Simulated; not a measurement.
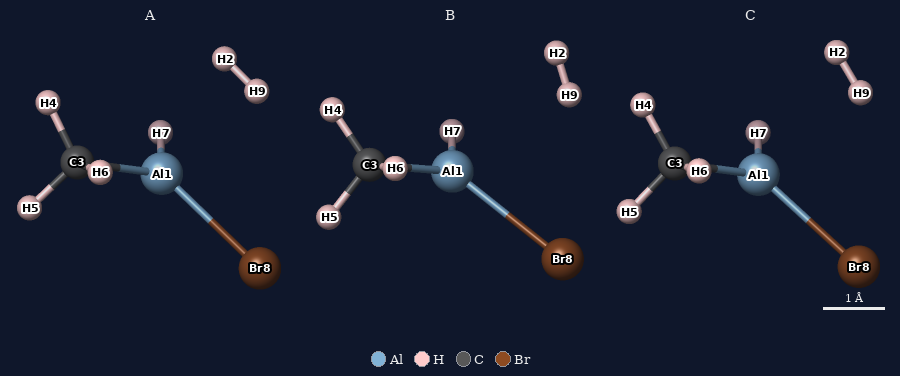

3 geometries from one relaxation of CH6AlBr, in shuffled order. A ball-and-stick model, seen at a tilt.

The run was meant to prepare an end point of a later path (reaction) calculation, from a guessed geometry; whether the relaxed structure still is that end point isn't judged here.

Method: RKS PBE0-D4/def2-SVP. Set-up: no spin polarisation; force threshold 0.03 eV/Å; at most 50 steps.

> Order the frames from highest to lowest energy.

B, C, A. They are steps 0, 2, 6, at +15.5 kJ/mol, +1.86 kJ/mol relative to the last. H2 moves most after the best rigid fit: 0.54 Å. Largest moves by element: H 0.54 Å, Br 0.18 Å, Al 0.16 Å, C 0.13 Å. Near-neighbour distances that change, for instance: Al1–H2 2.756 → 2.302 Å, Al1–H9 2.478 → 2.272 Å, Al1–Br8 2.376 → 2.284 Å, H2–H9 0.722 → 0.767 Å. Among the angles between lasting bonds that change: C3–Al1–H7 128.0° → 125.0°, C3–Al1–Br8 116.2° → 118.2°. The energy falls by 15.5 kJ/mol in 5 accepted moves (6 points after the start). Largest force component: 1.8 eV/Å at the start, 0.011 eV/Å at the end. The line search rejected the trial step at point 4 of the run, counted from 0. The run took 17 s on 2 threads of Arm Neoverse V1, on a shared host, peak memory 0.2 GiB.

Limits of the set-up: the start holds two separate molecules, 2.5 Å apart at their closest, whose relative position is a soft coordinate.
